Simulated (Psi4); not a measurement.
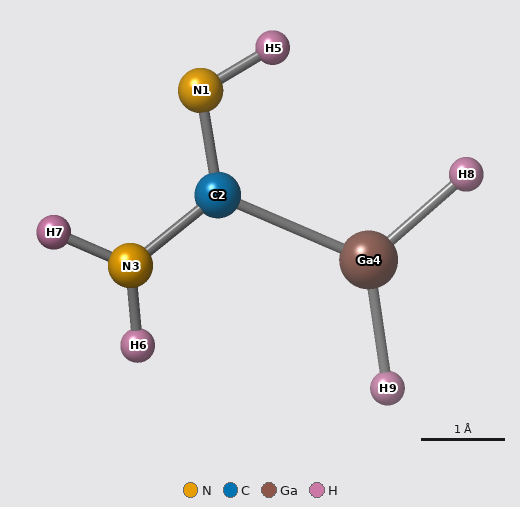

Figure 1. The input geometry (ball-and-stick view, seen on its broad side; atoms are numbered from 1 in the order of the input). Sticks mark near contacts.

# Run report: CH$_{5}$GaN$_{2}$, single-point calculation

CH$_{5}$GaN$_{2}$, SMILES N=[C](N)[GaH2], computed with MP2/def2-SVPD, RHF (Psi4 1.11).

The geometry comes from this level: PBE0-D4/def2-TZVP.

## Log
```
Psi4 1.11 release

   => Loading Basis Set <=

    Name: DEF2-SVPD
    Role: ORBITAL
    Keyword: BASIS

         ---------------------------------------------------------
                                   SCF
                              RHF Reference
                        1 Threads,   1525 MiB Core
         ---------------------------------------------------------

  ==> Geometry <==

    Molecular point group: c1
    Full point group: C1

    Geometry (in Angstrom), charge = 0, multiplicity = 1:

       Center              X                  Y                   Z               Mass
    ------------   -----------------  -----------------  -----------------  -----------------
         N            0.127252106090     0.929794039325    -1.855658995319    14.003074004430
         C            0.510452106090     0.674694039325    -0.661258995319    12.000000000000
         N            1.656152106090     1.251094039325    -0.191758995319    14.003074004430
         GA          -0.472347893910    -0.583105960675     0.533141004681    68.925573500000
         H           -0.704947893910     0.400894039325    -2.096558995319     1.007825032230
         H            1.837852106090     1.274894039325     0.794141004681     1.007825032230
         H            2.070552106090     1.979894039325    -0.754658995319     1.007825032230
         H           -1.685547893910    -1.327305960675    -0.124358995319     1.007825032230
         H           -0.070947893910    -0.785005960675     2.040741004681     1.007825032230

  Running in c1 symmetry.

  Rotational constants: A =      0.34154  B =      0.09718  C =      0.07572 [cm^-1]
  Rotational constants: A =  10239.16345  B =   2913.25697  C =   2270.10702 [MHz]
  Nuclear repulsion =  237.389059361541115

  Charge       = 0
  Multiplicity = 1
  Electrons    = 56
  Nalpha       = 28
  Nbeta        = 28

  ==> Algorithm <==

  SCF Algorithm Type is DF.
  DIIS enabled.
  MOM disabled.
  Fractional occupation disabled.
  Guess Type is SAD.
  Energy threshold   = 1.00e-08
  Density threshold  = 1.00e-08
  Integral threshold = 1.00e-12

  ==> Primary Basis <==

  Basis Set: DEF2-SVPD
    Blend: DEF2-SVPD
    Number of shells: 58
    Number of basis functions: 138
    Number of Cartesian functions: 148
    Spherical Harmonics?: true
    Max angular momentum: 2

   => Loading Basis Set <=

    Name: (DEF2-SVPD AUX)
    Role: JKFIT
    Keyword: DF_BASIS_SCF

  ==> Integral Setup <==

  DFHelper Memory: AOs need 0.090 GiB; user supplied 1.118 GiB.
  SCF_SUBTYPE=INCORE selected. In-core MEM_DF algorithm will be used.
  Using in-core AOs.

  ==> MemDFJK: Density-Fitted J/K Matrices <==

    J tasked:                   Yes
    K tasked:                   Yes
    wK tasked:                   No
    Memory [MiB]:              1144
    Algorithm:                 Core
    Schwarz Cutoff:           1E-12
    Mask sparsity (%):       0.6196
    Fitting Condition:        1E-10

   => Auxiliary Basis Set <=

  Basis Set: (DEF2-SVPD AUX)
    Blend: DEF2-UNIVERSAL-JKFIT
    Number of shells: 165
    Number of basis functions: 585
    Number of Cartesian functions: 746
    Spherical Harmonics?: true
    Max angular momentum: 5

  Minimum eigenvalue in the overlap matrix is 1.3080990104E-04.
  Reciprocal condition number of the overlap matrix is 1.4686986067E-05.
    Using symmetric orthogonalization.

  ==> Pre-Iterations <==

  SCF Guess: Superposition of Atomic Densities via on-the-fly atomic UHF (no occupation information).

   -------------------------
    Irrep   Nso     Nmo
   -------------------------
     A        138     138
   -------------------------
    Total     138     138
   -------------------------

  ==> Iterations <==

                           Total Energy        Delta E     RMS |[F,P]|

   @DF-RHF iter SAD: -2067.82518985306933   -2.06783e+03   0.00000e+00
   @DF-RHF iter   1: -2071.01502290272401   -3.18983e+00   1.70624e-02 DIIS/ADIIS
   @DF-RHF iter   2: -2071.19782789919418   -1.82805e-01   1.97983e-02 DIIS/ADIIS
   @DF-RHF iter   3: -2072.53412482706517   -1.33630e+00   8.35903e-04 DIIS/ADIIS
   @DF-RHF iter   4: -2072.54175598404618   -7.63116e-03   3.47080e-04 SOSCF, nmicro=5
   @DF-RHF iter   5: -2072.54323842560325   -1.48244e-03   6.27708e-06 SOSCF, nmicro=5
   @DF-RHF iter   6: -2072.54323918102409   -7.55421e-07   2.27910e-07 SOSCF, nmicro=5
   @DF-RHF iter   7: -2072.54323918181126   -7.87168e-10   1.22418e-08 SOSCF, nmicro=5
   @DF-RHF iter   8: -2072.54323918181444   -3.18323e-12   7.20582e-10 SOSCF, nmicro=conv
  Energy and wave function converged.

  ==> Post-Iterations <==

    Orbital Energies [Eh]
    ---------------------

    Doubly Occupied:

       1A   -378.803065     2A    -48.171211     3A    -42.513635
       4A    -42.509899     5A    -42.509773     6A    -15.573039
       7A    -15.527998     8A    -11.296348     9A     -6.408585
      10A     -4.507808    11A     -4.500024    12A     -4.499935
      13A     -1.240520    14A     -1.217202    15A     -1.213873
      16A     -1.213353    17A     -1.208155    18A     -1.206298
      19A     -1.120673    20A     -0.793309    21A     -0.727811
      22A     -0.624054    23A     -0.612231    24A     -0.523949
      25A     -0.514525    26A     -0.441855    27A     -0.373906
      28A     -0.361378

    Virtual:

      29A      0.028049    30A      0.056321    31A      0.099483
      32A      0.114104    33A      0.134252    34A      0.138450
      35A      0.155744    36A      0.157831    37A      0.167651
      38A      0.191161    39A      0.200186    40A      0.223604
      41A      0.239819    42A      0.260048    43A      0.269197
      44A      0.282161    45A      0.287911    46A      0.302237
      47A      0.317604    48A      0.318674    49A      0.333592
      50A      0.341836    51A      0.366780    52A      0.375227
      53A      0.387849    54A      0.406434    55A      0.408080
      56A      0.423755    57A      0.443360    58A      0.466332
      59A      0.476809    60A      0.489169    61A      0.509784
      62A      0.521070    63A      0.536957    64A      0.543130
      65A      0.549154    66A      0.587609    67A      0.618544
      68A      0.638418    69A      0.653010    70A      0.673213
      71A      0.706250    72A      0.712911    73A      0.742126
      74A      0.747632    75A      0.767467    76A      0.779487
      77A      0.796405    78A      0.798987    79A      0.812220
      80A      0.823239    81A      0.840495    82A      0.861601
      83A      0.893084    84A      0.906625    85A      0.928244
      86A      0.949383    87A      0.982010    88A      1.164072
      89A      1.212594    90A      1.264271    91A      1.271728
      92A      1.294605    93A      1.342781    94A      1.370060
      95A      1.400381    96A      1.428943    97A      1.522372
      98A      1.580090    99A      1.736513   100A      1.754179
     101A      1.822333   102A      1.860114   103A      1.904282
     104A      1.958035   105A      1.982203   106A      1.999023
     107A      2.004787   108A      2.017891   109A      2.042295
     110A      2.084970   111A      2.163920   112A      2.173456
     113A      2.226054   114A      2.261018   115A      2.265808
     116A      2.308519   117A      2.345067   118A      2.370759
     119A      2.489104   120A      2.513028   121A      2.529173
     122A      2.540252   123A      2.565499   124A      2.670184
     125A      2.722616   126A      2.772481   127A      2.817605
     128A      2.922954   129A      2.944600   130A      3.048240
     131A      3.123572   132A      3.210372   133A      3.305148
     134A      3.561366   135A      3.636015   136A      3.790065
     137A      3.815644   138A      4.025896

    Final Occupation by Irrep:
              A
    DOCC [    28 ]
    NA   [    28 ]
    NB   [    28 ]

  @DF-RHF Final Energy: -2072.54323918181444

   => Energetics <=

    Nuclear Repulsion Energy =            237.3890593615411149
    One-Electron Energy =               -3359.4357725642225887
    Two-Electron Energy =                1049.5034740208668609
    Total Energy =                      -2072.5432391818148972

Computation Completed

Properties will be evaluated at   0.000000,   0.000000,   0.000000 [a0]

Properties computed using the SCF density matrix

 Multipole Moments:

 ------------------------------------------------------------------------------------
     Multipole            Electronic (a.u.)      Nuclear  (a.u.)        Total (a.u.)
 ------------------------------------------------------------------------------------

 L = 1.  Multiply by 2.5417464519 to convert [e a0] to [Debye]
 Dipole X            :         -4.3662282            4.4422131            0.0759849
 Dipole Y            :         -5.4136058            5.2562093           -0.1573965
 Dipole Z            :          4.6844420           -3.6146752            1.0697668
 Magnitude           :                                                    1.0839504

 ------------------------------------------------------------------------------------

	total time  =          3 seconds =       0.05 minutes

  //>>>>>>>>>>>>>>>>>>>>>>>>>>>>>>>>>>>//
  //               DFMP2               //
  //<<<<<<<<<<<<<<<<<<<<<<<<<<<<<<<<<<<//

   => Loading Basis Set <=

    Name: (DEF2-SVPD AUX)
    Role: RIFIT
    Keyword: DF_BASIS_MP2

	 --------------------------------------------------------
	                          DF-MP2
	      2nd-Order Density-Fitted Moller-Plesset Theory
	              RMP2 Wavefunction,   1 Threads

	 --------------------------------------------------------

   => Auxiliary Basis Set <=

  Basis Set: (DEF2-SVPD AUX)
    Blend: DEF2-SVPD-RI
    Number of shells: 142
    Number of basis functions: 450
    Number of Cartesian functions: 534
    Spherical Harmonics?: true
    Max angular momentum: 4

	 --------------------------------------------------------
	                 NBF =   138, NAUX =   450
	 --------------------------------------------------------
	   CLASS    FOCC     OCC    AOCC    AVIR     VIR    FVIR
	   PAIRS      12      28      16     110     110       0
	 --------------------------------------------------------

	-----------------------------------------------------------
	 ==================> DF-MP2 Energies <====================
	-----------------------------------------------------------
	 Reference Energy          =   -2072.5432391818144424 [Eh]
	 Singles Energy            =      -0.0000000000000000 [Eh]
	 Same-Spin Energy          =      -0.1930991266447402 [Eh]
	 Opposite-Spin Energy      =      -0.5183963822784141 [Eh]
	 Correlation Energy        =      -0.7114955089231544 [Eh]
	 Total Energy              =   -2073.2547346907376777 [Eh]
	-----------------------------------------------------------
	 ================> DF-SCS-MP2 Energies <==================
	-----------------------------------------------------------
	 SCS Same-Spin Scale       =       0.3333333333333333 [-]
	 SCS Opposite-Spin Scale   =       1.2000000000000000 [-]
	 SCS Same-Spin Energy      =      -0.0643663755482467 [Eh]
	 SCS Opposite-Spin Energy  =      -0.6220756587340969 [Eh]
	 SCS Correlation Energy    =      -0.6864420342823436 [Eh]
	 SCS Total Energy          =   -2073.2296812160966510 [Eh]
	-----------------------------------------------------------

	total time  =          0 seconds =       0.00 minutes

    Psi4 run time: 0:00:03.08
```

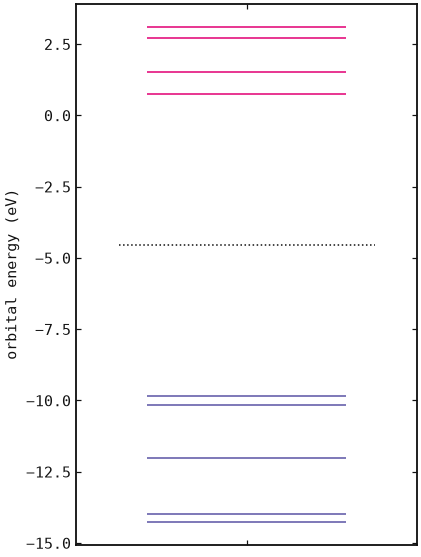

Figure 2. Orbital energies near the frontier (SCF reference); the dotted line parts filled from empty levels, and levels within 0.02 eV of each other stand side by side. Highest filled −9.83 eV, lowest empty 0.76 eV, 10.59 eV apart.

This output came from the following input.

## The input (job.dat)
```
memory 1.6 GB

molecule {
  0 1
  N     -0.235900     0.505800    -1.598300
  C      0.147300     0.250700    -0.403900
  N      1.293000     0.827100     0.065600
  Ga    -0.835500    -1.007100     0.790500
  H     -1.068100    -0.023100    -1.839200
  H      1.474700     0.850900     1.051500
  H      1.707400     1.555900    -0.497300
  H     -2.048700    -1.751300     0.133000
  H     -0.434100    -1.209000     2.298100
  symmetry c1
}

set globals {
  basis           def2-SVPD
  scf_type        df
  num_frozen_docc 12
  soscf           true
}

result = energy("mp2")
```

Launched with:
```bash
psi4 -n 1 job.dat job.out
```

## Summary

| quantity | value |
| --- | --- |
| outcome | converged |
| total energy | −2073.254735 hartree |
| SCF energy | −2072.543239 hartree |
| MP2 energy | −2073.254735 hartree |
| correlation energy | −0.711496 hartree |
| basis functions | 138 |
| HOMO of the SCF reference | −9.83 eV |
| LUMO of the SCF reference | 0.76 eV |
| hardware | 1 thread of Intel Xeon (Granite Rapids), 192 GiB of memory available, shared host |
| wall time | 3.9 s |
| peak memory | 0.3 GiB |
